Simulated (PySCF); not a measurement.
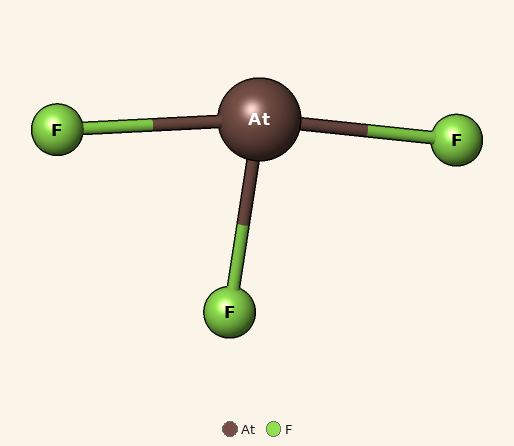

A ball-and-stick model of a molecule.

The geometry was computed by an optimisation with PBE0/def2-TZVP with core potentials.

Give the formula.

AtF3, 4 atoms: 1 astatine and 3 fluorine.

Which point group does it belong to?

C2v.

More results for the same structure follow; atom numbers are the same in all pictures, views and colours differ.

Vibrations

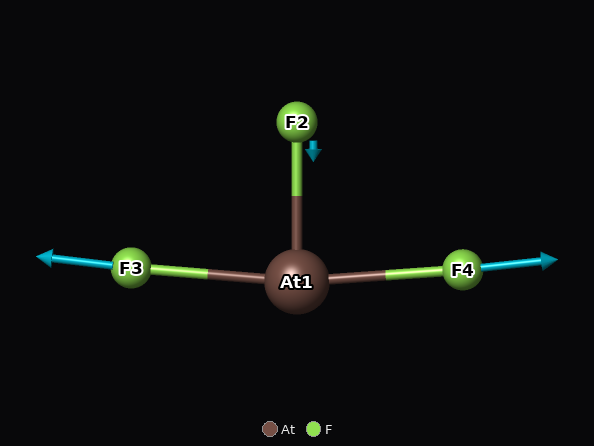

The arrows show one normal mode. Harmonic vibrations computed with RKS-based PBE0, At def2-TZVP with ECP60, F def2-TZVP; scalar-relativistic core potentials; density fitting (PySCF 2.14.0) at a stationary point of the same level.

What kind of motion is it?

Mostly in-phase stretching of 2 At–F bonds.

Estimate its harmonic wavenumber.

558 cm⁻¹, symmetry a1 in C2v, infrared intensity 1.2 km/mol; it is mode 5 of 6 counted from the lowest.

Bond orders

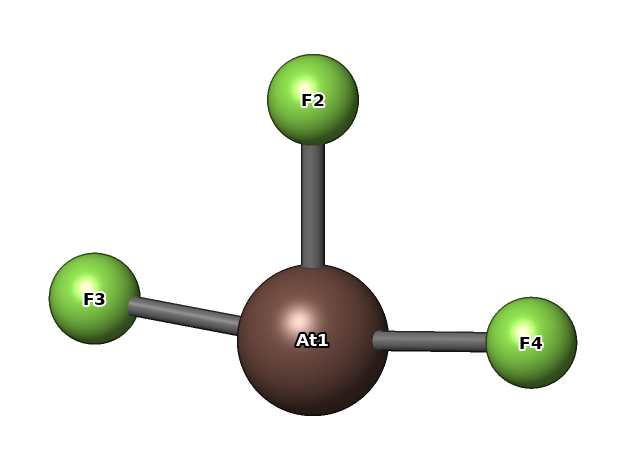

The thickness of each stick grows with its Mayer bond order. Computed with PBE0/def2-TZVP, core potentials on At (PySCF 2.14.0).

List the Mayer bond orders of At1–F2, At1–F3 (one bond of each equivalent set).

```
  bond  Mayer order  length (Å)
At1–F2         0.94       1.950
At1–F3         0.76       2.033
```

Dipole moment

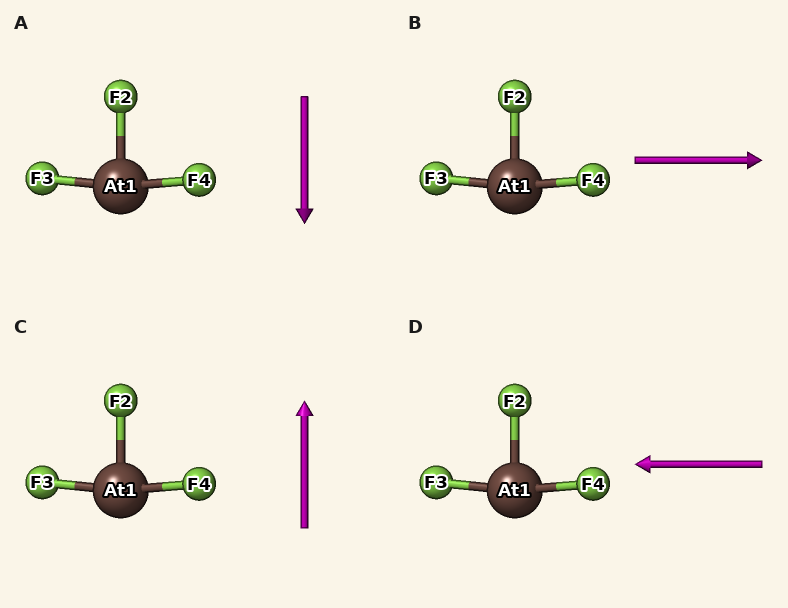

The same molecule four times, each with an arrow. Properties computed with RKS-based PBE0, At def2-TZVP with ECP60, F def2-TZVP; scalar-relativistic core potentials; density fitting (PySCF 2.14.0).

Which arrow points along the dipole moment, from the negative to the positive end?

A. The dipole moment is 2.79 D; it points from the side of F2 to the side of At1 (the outermost atoms at the two ends).

Cost: the PySCF run behind this (4 atoms in its input) took 40 s of wall time on 4 threads (processor not recorded).
